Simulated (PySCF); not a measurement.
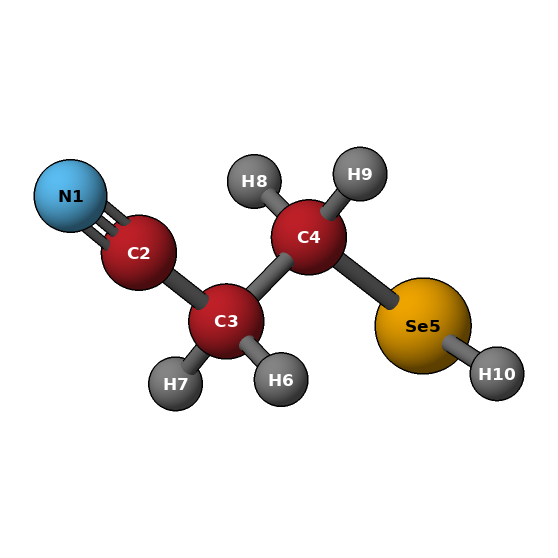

The questions are on Hirshfeld charges. The geometry was computed by an optimisation with PBE0-D3(BJ)/def2-SVP. No frequency run is at hand to confirm it as a minimum. Method: PBE0/pcSseg-1 in cyclohexane (IEF-PCM) (PySCF 2.14.0).

List the Hirshfeld charges.

| atom | value (e) |
| --- | --- |
| N1 | −0.25 |
| C2 | 0.09 |
| C3 | −0.04 |
| C4 | −0.07 |
| Se5 | 0.00 |
| H6 | 0.07 |
| H7 | 0.07 |
| H8 | 0.05 |
| H9 | 0.05 |
| H10 | 0.03 |

Cost: the PBE0/pcSseg-1 NMR shielding run behind this (10 atoms in its input) took 11 s on one thread of AMD EPYC 7B13, with a peak memory of 0.71 GiB. The host was shared, so the time is rough.
